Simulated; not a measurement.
**Single-point calculation, with input and output: SF$_{6}$ (charge −1)**

- system: SF$_{6}$, charge −1, multiplicity 2
- method: HF/def2-SVP, UHF

The geometry was optimised with PBE0/def2-SVP.

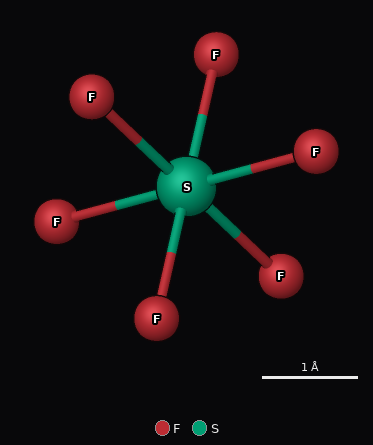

Figure 1. The structure as given in the input (ball-and-stick view, seen at a tilt). Bond lengths as drawn: F–S 1.72 Å.

## Input
```yaml
basis:
  gaussian: {orbitals: def2-SVP}
crystal:
  periodic: [false, false, false]
  atoms:
    - symbol: F
      position_ang: [-0.621884, -1.437555, 0.709903]
    - symbol: S
      position_ang: [-0.000002, 0.000001, -0.000000]
    - symbol: F
      position_ang: [1.279571, 0.013776, 1.148817]
    - symbol: F
      position_ang: [-1.279570, -0.013784, -1.148825]
    - symbol: F
      position_ang: [0.621882, 1.437564, -0.709905]
    - symbol: F
      position_ang: [-0.966047, 0.943669, 1.064677]
    - symbol: F
      position_ang: [0.966041, -0.943670, -1.064667]
total_charge: -1
magnetization: {spin_polarized: true, initial_magnetization: 1}
hamiltonian: {xc: hf}
```

Hardware: 1 thread of Arm Neoverse V2, 112 GiB of memory available, shared host.

Command:
```bash
dft run in.yaml --threads 1 --pin off --max-ram 3480MiB --events-out events.jsonl --progress --plain --runs-dir runs
```

## The program's output
```
Functional definition: HF
  name "HF"
  exchange = exact_x
  correlation = 0
938 factors; integrals over basis functions are off by at most 7.8e-4 eV
mean field evaluation 1: about -27023.3049 eV, gradient 4.3e1 eV
mean field evaluation 2: about -27023.4941 eV, gradient 4.3e1 eV
mean field evaluation 4: about -27030.4747 eV, gradient 3.1e0 eV
mean field evaluation 8: about -27030.5621 eV, gradient 1.7e-1 eV
mean field -27030.56266132 eV, -993.3548558303 hartree, gradient 4.4e-5 eV, S^2 0.780853; 0 other end points of the search recorded, 0 dependent functions left out
reference -27030.56266132 eV, -993.3548558303 hartree; 36, 35 occupied and 66, 67 virtual orbitals, 938 factors
Total energy: -27030.56266132 eV, -993.3548558303 hartree
```

## Key numbers

| quantity | value |
| --- | --- |
| outcome | converged |
| total energy | −993.354856 hartree |
| basis functions | 102 |
| ⟨S²⟩ | 0.781 |
| SCF solution under orbital rotations | stable |
| wall time | 2.3 s |
| peak memory | 0.25 GiB |
